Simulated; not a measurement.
**CH5ClMgO: nudged elastic band**

CH5ClMgO, computed with RKS B3LYP-D4/def2-SVPD.

One setting was made poor on purpose. It belongs to a series of runs on one base structure; here: band between the two ends. Figures and captions count atoms from 1; the log counts them from 0 in places.

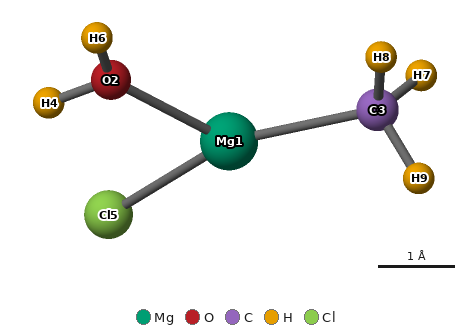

*The structure as given in the input (ball-and-stick view, seen at a tilt; atoms are numbered from 1 in the order of the input). Sticks mark near contacts.*

Input
```yaml
crystal:
  periodic: [false, false, false]
  atoms:
    - { symbol: Mg, position_ang: [-0.602005, 0.268363, 0.271203] }
    - { symbol: O, position_ang: [-0.06709, 0.96936, -1.623459] }
    - { symbol: C, position_ang: [0.628939, -1.133028, 1.212494] }
    - { symbol: H, position_ang: [-0.750434, 1.606245, -1.890507] }
    - { symbol: Cl, position_ang: [-2.434497, 1.637934, 0.137137] }
    - { symbol: H, position_ang: [0.605125, 0.887126, -2.307992] }
    - { symbol: H, position_ang: [0.080369, -2.050446, 1.485667] }
    - { symbol: H, position_ang: [1.470721, -1.445134, 0.57046] }
    - { symbol: H, position_ang: [1.068872, -0.74052, 2.145098] }
basis:
  gaussian: { orbitals: def2-SVPD }
hamiltonian:
  xc: b3lyp
  dispersion: d4
neb:
  order_check: false
  images: 5
  f_tol: 0.2
  max_iterations: 60
  final_atoms:
    - { symbol: Mg, position_ang: [-0.65670166, 0.19256094, 0.2273435] }
    - { symbol: O, position_ang: [-0.00067699, 1.07236562, -1.55026996] }
    - { symbol: C, position_ang: [0.61269588, -1.15498377, 1.1972509] }
    - { symbol: H, position_ang: [-0.71312035, 1.65987274, -1.85315456] }
    - { symbol: Cl, position_ang: [-2.59168301, 1.39514757, -0.02596722] }
    - { symbol: H, position_ang: [0.74661291, 1.10246923, -2.15702832] }
    - { symbol: H, position_ang: [0.0779186, -1.79411468, 1.9191796] }
    - { symbol: H, position_ang: [1.11338989, -1.83164756, 0.48300599] }
    - { symbol: H, position_ang: [1.41156473, -0.64177008, 1.75974108] }
  initial_path:
    images:
      - { positions_ang: [[-0.602005, 0.268363, 0.271203], [-0.06709, 0.96936, -1.623459], [0.628939, -1.133028, 1.212494], [-0.750434, 1.606245, -1.890507], [-2.434497, 1.637934, 0.137137], [0.605125, 0.887126, -2.307992], [0.080369, -2.050446, 1.485667], [1.470721, -1.445134, 0.57046], [1.068872, -0.74052, 2.145098]] }
      - { positions_ang: [[-0.59217582, 0.05624262, 0.1671132], [0.02611124, 1.03886049, -1.65762984], [0.64325728, -1.19456724, 1.25399693], [-0.78488885, 1.63526718, -1.68500004], [-2.40512838, 1.70042876, -0.02948681], [0.46125426, 1.04594914, -2.42600624], [0.10185036, -2.03799834, 1.65104184], [1.46819257, -1.57633687, 0.64997906], [1.08152734, -0.66794574, 2.0760929]] }
      - { positions_ang: [[-0.58234664, -0.15587776, 0.06302339], [0.11931249, 1.10836097, -1.69180068], [0.65757557, -1.25610648, 1.29549985], [-0.81934371, 1.66428936, -1.47949309], [-2.37575976, 1.76292353, -0.19611062], [0.31738351, 1.20477229, -2.54402048], [0.12333171, -2.02555068, 1.81641669], [1.46566414, -1.70753975, 0.72949812], [1.09418268, -0.59537148, 2.00708781]] }
      - { positions_ang: [[-0.57251745, -0.36799815, -0.04106641], [0.21251373, 1.17786146, -1.72597152], [0.67189385, -1.31764571, 1.33700278], [-0.85379856, 1.69331155, -1.27398613], [-2.34639114, 1.82541829, -0.36273442], [0.17351277, 1.36359543, -2.66203472], [0.14481307, -2.01310302, 1.98179153], [1.46313571, -1.83874262, 0.80901718], [1.10683802, -0.52279722, 1.93808271]] }
      - { positions_ang: [[-0.60057885, -0.18114512, 0.04840356], [0.14145016, 1.14269618, -1.66740433], [0.65216119, -1.26342507, 1.29041882], [-0.80690582, 1.68216528, -1.46704227], [-2.4281551, 1.68199472, -0.25047869], [0.36454615, 1.27655336, -2.49369925], [0.12251491, -1.94010691, 1.96092089], [1.34655377, -1.8363776, 0.70034679], [1.20841359, -0.56245484, 1.8786355]] }
      - { positions_ang: [[-0.62864026, 0.00570791, 0.13787353], [0.07038658, 1.1075309, -1.60883715], [0.63242854, -1.20920442, 1.24383486], [-0.76001308, 1.67101901, -1.66009842], [-2.50991906, 1.53857114, -0.13822296], [0.55557953, 1.1895113, -2.32536379], [0.10021676, -1.8671108, 1.94005024], [1.22997183, -1.83401258, 0.59167639], [1.30998916, -0.60211246, 1.81918829]] }
      - { positions_ang: [[-0.65670166, 0.19256094, 0.2273435], [-0.00067699, 1.07236562, -1.55026996], [0.61269588, -1.15498377, 1.1972509], [-0.71312035, 1.65987274, -1.85315456], [-2.59168301, 1.39514757, -0.02596722], [0.74661291, 1.10246923, -2.15702832], [0.0779186, -1.79411468, 1.9191796], [1.11338989, -1.83164756, 0.48300599], [1.41156473, -0.64177008, 1.75974108]] }
```

Hardware: 4 threads of Arm Neoverse N1, 16 GiB of memory available, shared host.

Command:
```bash
dft run input.yaml --threads 4 --pin off --max-ram 5120MiB --backend cpu --events-out ev --progress --plain --runs-dir out
```

Log
```
Engine: dft, aarch64-unknown-linux-gnu
Functional definition: B3LYP
  parameter a0 = 0.2
  parameter ax = 0.72
  parameter ac = 0.81
  exchange = (1 - a0 - ax)*slater_x + ax*b88_x + a0*exact_x
  correlation = (1 - ac)*vwn_rpa_c + ac*lyp_c
1158 factors; their error is unknown
mean field evaluation 1: about -21117.8066 eV, gradient 7.1e1 eV
mean field evaluation 2: about -21102.7988 eV, gradient 1.0e2 eV
mean field evaluation 4: about -21128.8115 eV, gradient 5.0e0 eV
mean field evaluation 8: about -21128.9748 eV, gradient 1.5e-1 eV
mean field -21128.97488404 eV, -776.4755052551 hartree, gradient 4.9e-5 eV, S^2 0.000000; 0 other end points of the search recorded, 0 dependent functions left out
the calculation of the forces begins
reference -21128.97519136 eV, -776.4755165485 hartree; 24, 24 occupied and 107, 107 virtual orbitals, 1158 factors
1158 factors; their error is unknown
mean field evaluation 16: about -21117.8081 eV, gradient 7.1e1 eV
mean field -21128.97652390 eV, -776.4755655187 hartree, gradient 4.8e-5 eV, S^2 0.000000; 0 other end points of the search recorded, 0 dependent functions left out
[... from here on the field's lines of each further geometry are left out, up to the last ...]
NEB iter   1: max|band force component| = 7.876e0 eV/Å  barrier→ = 1.6057 eV  barrier← = 1.6074 eV  Δτ_max = 0.2000 Å  (202 SCF iters)
NEB iter   2: max|band force component| = 2.052e0 eV/Å  barrier→ = 0.6934 eV  barrier← = 0.6951 eV  Δτ_max = 0.2000 Å  (177 SCF iters)
NEB iter   3: max|band force component| = 1.529e0 eV/Å  barrier→ = 0.5133 eV  barrier← = 0.5150 eV  Δτ_max = 0.2000 Å  (183 SCF iters)
NEB iter   4: max|band force component| = 1.056e0 eV/Å  barrier→ = 0.2449 eV  barrier← = 0.2466 eV  Δτ_max = 0.1945 Å  (183 SCF iters)
NEB iter   5: max|band force component| = 5.849e-1 eV/Å  barrier→ = 0.1152 eV  barrier← = 0.1169 eV  Δτ_max = 0.1953 Å  (169 SCF iters)
NEB iter   6: max|band force component| = 1.766e0 eV/Å  barrier→ = 0.1112 eV  barrier← = 0.1129 eV  Δτ_max = 0.1010 Å  (167 SCF iters)
NEB iter   7: max|band force component| = 3.568e-1 eV/Å  barrier→ = 0.0378 eV  barrier← = 0.0395 eV  CI = image 3  Δτ_max = 0.1662 Å  (154 SCF iters)
NEB iter   8: max|band force component| = 5.055e-1 eV/Å  barrier→ = 0.0271 eV  barrier← = 0.0288 eV  CI = image 3  Δτ_max = 0.0861 Å  (152 SCF iters)
NEB iter   9: max|band force component| = 5.151e-1 eV/Å  barrier→ = 0.0240 eV  barrier← = 0.0257 eV  CI = image 3  Δτ_max = 0.1750 Å  (158 SCF iters)
NEB iter  10: max|band force component| = 1.594e0 eV/Å  barrier→ = 0.1944 eV  barrier← = 0.1961 eV  CI = image 4  Δτ_max = 0.0854 Å  (160 SCF iters)
NEB iter  11: max|band force component| = 8.738e-1 eV/Å  barrier→ = 0.0626 eV  barrier← = 0.0643 eV  CI = image 4  Δτ_max = 0.1695 Å  (155 SCF iters)
NEB iter  12: max|band force component| = 9.466e-1 eV/Å  barrier→ = 0.0637 eV  barrier← = 0.0654 eV  CI = image 4  Δτ_max = 0.1179 Å  (157 SCF iters)
NEB iter  13: max|band force component| = 1.100e0 eV/Å  barrier→ = 0.0710 eV  barrier← = 0.0727 eV  CI = image 4  Δτ_max = 0.1974 Å  (155 SCF iters)
NEB iter  14: max|band force component| = 6.012e-1 eV/Å  barrier→ = 0.0602 eV  barrier← = 0.0619 eV  CI = image 4  Δτ_max = 0.1671 Å  (156 SCF iters)
NEB iter  15: max|band force component| = 3.056e-1 eV/Å  barrier→ = 0.0374 eV  barrier← = 0.0391 eV  CI = image 4  Δτ_max = 0.2000 Å  (164 SCF iters)
NEB iter  16: max|band force component| = 4.385e-1 eV/Å  barrier→ = 0.0447 eV  barrier← = 0.0464 eV  CI = image 4  Δτ_max = 0.0997 Å  (162 SCF iters)
NEB iter  17: max|band force component| = 3.725e-1 eV/Å  barrier→ = 0.0522 eV  barrier← = 0.0539 eV  CI = image 4  Δτ_max = 0.1982 Å  (157 SCF iters)
NEB iter  18: max|band force component| = 3.871e-1 eV/Å  barrier→ = 0.0517 eV  barrier← = 0.0534 eV  CI = image 4  Δτ_max = 0.1985 Å  (150 SCF iters)
NEB iter  19: max|band force component| = 3.368e-1 eV/Å  barrier→ = 0.0341 eV  barrier← = 0.0358 eV  CI = image 4  Δτ_max = 0.1396 Å  (165 SCF iters)
NEB iter  20: max|band force component| = 6.265e-1 eV/Å  barrier→ = 0.0310 eV  barrier← = 0.0327 eV  CI = image 4  Δτ_max = 0.2000 Å  (153 SCF iters)
NEB iter  21: max|band force component| = 1.987e0 eV/Å  barrier→ = 0.1638 eV  barrier← = 0.1655 eV  CI = image 1  Δτ_max = 0.1003 Å  (166 SCF iters)
NEB iter  22: max|band force component| = 1.533e0 eV/Å  barrier→ = 0.0901 eV  barrier← = 0.0918 eV  CI = image 1  Δτ_max = 0.1996 Å  (154 SCF iters)
NEB iter  23: max|band force component| = 2.983e-1 eV/Å  barrier→ = 0.0094 eV  barrier← = 0.0111 eV  CI = image 1  Δτ_max = 0.0805 Å  (165 SCF iters)
NEB iter  24: max|band force component| = 4.245e-1 eV/Å  barrier→ = 0.0107 eV  barrier← = 0.0124 eV  CI = image 1  Δτ_max = 0.0480 Å  (159 SCF iters)
the calculation of the forces begins
reference -21128.97623388 eV, -776.4755548605 hartree; 24, 24 occupied and 107, 107 virtual orbitals, 1158 factors
1158 factors; their error is unknown
mean field evaluation 1056: about -21128.6972 eV, gradient 8.2e0 eV
mean field -21128.97048865 eV, -776.4753437272 hartree, gradient 5.4e-6 eV, S^2 0.000000; 1 other end points of the search recorded, 0 dependent functions left out
the calculation of the forces begins
reference -21128.97079470 eV, -776.4753549743 hartree; 24, 24 occupied and 107, 107 virtual orbitals, 1158 factors
NEB iter  25: max|band force component| = 1.693e-1 eV/Å  barrier→ = 0.0042 eV  barrier← = 0.0059 eV  CI = image 1  Δτ_max = 0.0000 Å  (301 SCF iters)
```

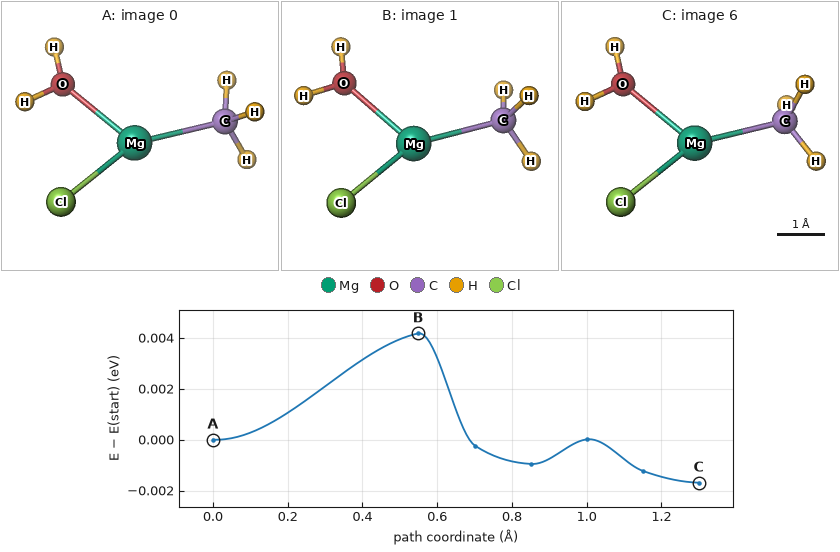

*Images of the last band (counted from 0; ball-and-stick, seen at a tilt) above the energy along the path; the line is a cubic interpolation that uses the forces.*

The highest image is number 1, 0.004 eV above the start and 0.006 eV above the end (the climbing image); the end lies 0.002 eV below the start. The path is 1.30 Å long. The band converged in 25 iterations.

```
Total energy: -21129.17260852 eV, -776.4827714955 hartree
Atom 0 at    -0.677382     0.246535     0.269617 Å, force     0.036438    -0.049210     0.035409 eV/Å
Atom 1 at    -0.037153     1.021666    -1.551815 Å, force     0.168659    -0.035035    -0.131992 eV/Å
Atom 2 at     0.617466    -1.121400     1.180077 Å, force     0.026803    -0.032542     0.014517 eV/Å
Atom 3 at    -0.662892     1.651377    -1.936133 Å, force    -0.130884     0.052909     0.035796 eV/Å
Atom 4 at    -2.575202     1.497374     0.115232 Å, force    -0.048503     0.040161    -0.006054 eV/Å
Atom 5 at     0.700050     0.892236    -2.160662 Å, force    -0.015281    -0.016687     0.070964 eV/Å
Atom 6 at     0.078792    -1.941073     1.686461 Å, force     0.001560     0.022742    -0.006826 eV/Å
Atom 7 at     1.298289    -1.597901     0.451411 Å, force    -0.019231     0.021347     0.010667 eV/Å
Atom 8 at     1.258032    -0.648913     1.945914 Å, force    -0.019561    -0.003685    -0.022482 eV/Å
Dipole moment:     0.725086     0.070664    -0.836211 e Å
this run last wrote the band of iteration 25 to [file]
```

The last band as extended XYZ (Å, eV, eV/Å)
```
9
Properties=species:S:1:pos:R:3:forces:R:3 image=0 energy=-21129.17648
Mg   -0.6020    0.2684    0.2712    0.0129  -0.0003  -0.0148
O    -0.0671    0.9694   -1.6235   -0.0110   0.0028   0.0106
C     0.6289   -1.1330    1.2125   -0.0061   0.0002   0.0048
H    -0.7504    1.6062   -1.8905   -0.0045   0.0050  -0.0044
Cl   -2.4345    1.6379    0.1371   -0.0007   0.0026  -0.0037
H     0.6051    0.8871   -2.3080    0.0034  -0.0047   0.0040
H     0.0804   -2.0504    1.4857    0.0034  -0.0027   0.0049
H     1.4707   -1.4451    0.5705    0.0014   0.0012  -0.0039
H     1.0689   -0.7405    2.1451    0.0012  -0.0042   0.0025
9
Properties=species:S:1:pos:R:3:forces:R:3 image=1 energy=-21129.17230
Mg   -0.6774    0.2465    0.2696    0.0364  -0.0492   0.0354
O    -0.0372    1.0217   -1.5518    0.1687  -0.0350  -0.1320
C     0.6175   -1.1214    1.1801    0.0268  -0.0325   0.0145
H    -0.6629    1.6514   -1.9361   -0.1309   0.0529   0.0358
Cl   -2.5752    1.4974    0.1152   -0.0485   0.0402  -0.0061
H     0.7000    0.8922   -2.1607   -0.0153  -0.0167   0.0710
H     0.0788   -1.9411    1.6865    0.0016   0.0227  -0.0068
H     1.2983   -1.5979    0.4514   -0.0192   0.0213   0.0107
H     1.2580   -0.6489    1.9459   -0.0196  -0.0037  -0.0225
9
Properties=species:S:1:pos:R:3:forces:R:3 image=2 energy=-21129.17671
Mg   -0.6518    0.2328    0.2625    0.0006  -0.0008  -0.0142
O    -0.0288    1.0345   -1.5624    0.0068  -0.0068  -0.0066
C     0.6216   -1.1367    1.1952    0.0036  -0.0007  -0.0012
H    -0.7155    1.6378   -1.8894   -0.0025  -0.0028   0.0144
Cl   -2.5543    1.4895    0.0592   -0.0068   0.0054   0.0028
H     0.6941    0.9708   -2.1955   -0.0003   0.0058  -0.0019
H     0.0730   -1.9305    1.7291   -0.0038  -0.0001   0.0040
H     1.2782   -1.6411    0.4647    0.0020  -0.0025   0.0017
H     1.2834   -0.6572    1.9367    0.0004   0.0025   0.0010
9
Properties=species:S:1:pos:R:3:forces:R:3 image=3 energy=-21129.17743
Mg   -0.6379    0.2161    0.2439   -0.0064   0.0005  -0.0072
O    -0.0290    1.0365   -1.5780    0.0003   0.0000   0.0158
C     0.6186   -1.1548    1.1970   -0.0074   0.0072  -0.0019
H    -0.7216    1.6597   -1.8534   -0.0065   0.0000  -0.0084
Cl   -2.5328    1.4929    0.0547    0.0066   0.0001  -0.0004
H     0.6916    1.0256   -2.2166    0.0018   0.0007  -0.0001
H     0.0597   -1.8947    1.7943    0.0067   0.0035  -0.0022
H     1.2277   -1.7227    0.4723    0.0029  -0.0037   0.0070
H     1.3237   -0.6585    1.8859    0.0021  -0.0083  -0.0024
9
Properties=species:S:1:pos:R:3:forces:R:3 image=4 energy=-21129.17646
Mg   -0.6816    0.2098    0.2543   -0.0031   0.0185  -0.0049
O    -0.0311    1.0211   -1.5544   -0.0186   0.0398  -0.0289
C     0.6126   -1.1443    1.1795   -0.0230  -0.0167   0.0000
H    -0.6862    1.6601   -1.8801    0.0185  -0.0352   0.0313
Cl   -2.5687    1.4909    0.0674   -0.0007  -0.0049  -0.0033
H     0.7326    0.9954   -2.1408    0.0005  -0.0019  -0.0050
H     0.0852   -1.8827    1.8068    0.0159   0.0177   0.0011
H     1.1948   -1.7168    0.4361    0.0096  -0.0014   0.0074
H     1.3423   -0.6335    1.8313    0.0010  -0.0159   0.0024
9
Properties=species:S:1:pos:R:3:forces:R:3 image=5 energy=-21129.17771
Mg   -0.6691    0.2012    0.2397    0.0039   0.0010  -0.0055
O    -0.0141    1.0538   -1.5495    0.0062  -0.0091   0.0129
C     0.6141   -1.1483    1.1869   -0.0016  -0.0110   0.0056
H    -0.7000    1.6627   -1.8674   -0.0031   0.0052  -0.0049
Cl   -2.5890    1.4287    0.0206   -0.0002   0.0024  -0.0050
H     0.7403    1.0492   -2.1483   -0.0084   0.0073  -0.0048
H     0.0806   -1.8396    1.8604    0.0037   0.0029   0.0003
H     1.1611   -1.7725    0.4587   -0.0016   0.0011   0.0016
H     1.3761   -0.6353    1.7989    0.0010   0.0003  -0.0001
9
Properties=species:S:1:pos:R:3:forces:R:3 image=6 energy=-21129.17817
Mg   -0.6567    0.1926    0.2273    0.0054  -0.0044  -0.0079
O    -0.0007    1.0724   -1.5503   -0.0116   0.0016   0.0097
C     0.6127   -1.1550    1.1973   -0.0049   0.0023   0.0006
H    -0.7131    1.6599   -1.8532    0.0123  -0.0004  -0.0038
Cl   -2.5917    1.3951   -0.0260    0.0039  -0.0011  -0.0007
H     0.7466    1.1025   -2.1570   -0.0070   0.0006   0.0020
H     0.0779   -1.7941    1.9192   -0.0016  -0.0016   0.0037
H     1.1134   -1.8316    0.4830    0.0007  -0.0005  -0.0026
H     1.4116   -0.6418    1.7597    0.0028   0.0037  -0.0009
```

Key numbers

| quantity | value |
| --- | --- |
| outcome | converged |
| highest image above the start | 0.004 eV |
| highest image above the end | 0.006 eV |
| wall time | 6.6 min (CPU time 25 min) |
| peak memory | 0.33 GiB |

A deliberately poor setting: loose force. Whether the highest image is a saddle point, and of what order, was not checked.
